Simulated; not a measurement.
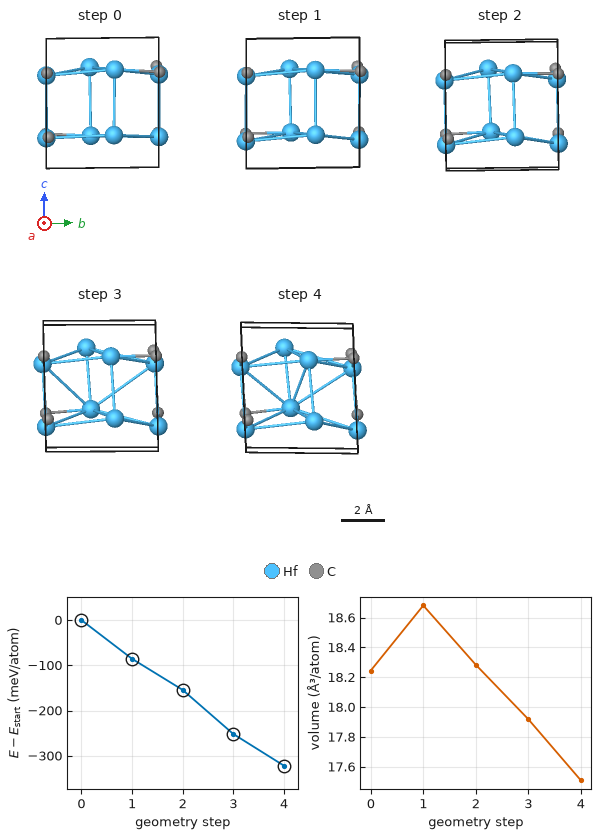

Frames of a relaxation of solid Hf3C2 (a generated structure, set up in P1) (coarse preliminary run), marked on the history of the run. The picture is a ball-and-stick view of the cell of the calculation, seen along the a axis.

Level of theory: DFT PBE, scalar-relativistic, plane waves, PAW.

Input file:
```yaml
crystal:
  lattice:
    - [-1.8603027538, -0.0574662112, 5.1818788295]
    - [5.8306815309, 0.053436529, -0.3722577533]
    - [0.0549835032, 6.181089997, -0.0479433945]
  atoms:
    - { symbol: Hf, position: [0.2436274744, 0.3965636712, 0.2482394861] }
    - { symbol: Hf, position: [0.1788745856, 0.3862696413, 0.7763574881] }
    - { symbol: Hf, position: [0.7980210784, 0.6021699317, 0.2511029668] }
    - { symbol: Hf, position: [0.8019855132, 0.6087583236, 0.7564510395] }
    - { symbol: Hf, position: [0.5044410441, 1.0026112936, 0.2334902317] }
    - { symbol: Hf, position: [0.4936199561, 1.0019671459, 0.7153874437] }
    - { symbol: C, position: [0.1251493505, 0.994007285, 0.2662167124] }
    - { symbol: C, position: [0.0995684286, 0.9798605393, 0.779024549] }
    - { symbol: C, position: [0.8911823336, 0.020446588, 0.239869583] }
    - { symbol: C, position: [0.8635302354, 0.0073455803, 0.7338604997] }
basis:
  ecutwfc: 420
kpoints:
  mp_grid: { grid: [4, 4, 4] }
hamiltonian:
  xc: pbe
scf:
  occupations: { method: gaussian, width: 0.2 }
  lower_state_search: "off"
output:
  forces: true
  stress: true
  eigenvalues: true
relax:
  adjacent_minimum: "off"
  f_tol: 0.025
  max_steps: 60
  cell: { stress_tol: 0.25 }
```

Command:
```bash
dft run input.yaml --threads 1 --pin off --max-ram 2560MiB --backend cpu --events-out ev --progress --plain --runs-dir out
```

Q: What happens along the run?

A: The run was cut off at its time limit before the relaxation converged, so the last structure is only a point on the way. The energy falls by 322 meV per atom in 4 geometry steps. Largest force component: 3.2 eV/Å at the start, 1.1 eV/Å at the end. The pressure goes from 3.14 to 0.39 GPa. Hf1 moves most relative to the cell: 0.56 Å roughly along [2 1 3]. By element the largest moves are Hf 0.56 Å, C 0.40 Å. The volume changes by −4.0 %, with a 5.506 → 5.548 Å (+0.8 %), b 5.843 → 5.825 Å (−0.3 %), c 6.182 → 5.972 Å (−3.4 %), α 88.9° → 91.2°, β 91.2° → 96.2°, γ 113.4° → 113.8°. Some distances before and after: Hf1–Hf4 4.192 → 2.910 Å, Hf3–Hf6 4.588 → 3.451 Å, Hf6–C7 3.395 → 2.460 Å, Hf1–Hf6 4.202 → 3.406 Å. New near contacts form: Hf1–Hf4 (4.19 → 2.91 Å), Hf1–Hf6 (4.20 → 3.41 Å), Hf3–Hf6 (4.59 → 3.45 Å), Hf6–C7 (3.39 → 2.46 Å). Among the angles between lasting bonds that change: Hf5–C7–C9 165.7° → 155.9°, Hf4–C10–Hf6 104.6° → 98.2°, Hf4–C10–C8 68.4° → 74.4°. The space group stays P1 (No. 1). From step 0 to 1: Hf1 moves most (0.20 Å), volume +2.4 %, energy −85.6 meV per atom. From step 1 to 2: Hf6 moves most (0.19 Å), volume −2.1 %, energy −68.9 meV per atom. From step 2 to 3: Hf1 moves most (0.19 Å), volume −2.0 %, energy −97.4 meV per atom. From step 3 to 4: Hf1 moves most (0.18 Å), volume −2.3 %, energy −70.1 meV per atom.

```json
{"step": "0", "E − E(0), meV/atom": "0.00", "largest force component, eV/Å": "3.1765", "pressure, GPa": "3.14", "volume, Å³/atom": "18.245"}
{"step": "1", "E − E(0), meV/atom": "-85.60", "largest force component, eV/Å": "1.0811", "pressure, GPa": "-0.92", "volume, Å³/atom": "18.681"}
{"step": "2", "E − E(0), meV/atom": "-154.46", "largest force component, eV/Å": "1.4652", "pressure, GPa": "-0.83", "volume, Å³/atom": "18.284"}
{"step": "3", "E − E(0), meV/atom": "-251.87", "largest force component, eV/Å": "1.2171", "pressure, GPa": "-0.78", "volume, Å³/atom": "17.919"}
{"step": "4", "E − E(0), meV/atom": "-321.93", "largest force component, eV/Å": "1.0515", "pressure, GPa": "0.39", "volume, Å³/atom": "17.509"}
```

Timing: the PBE cell relaxation behind this (10 atoms in its input) was stopped at its time limit after 9.5 min of wall time on one thread of Arm Neoverse V1, with a peak memory of 0.73 GiB. The host was shared, so the time is rough. The program was a development build.
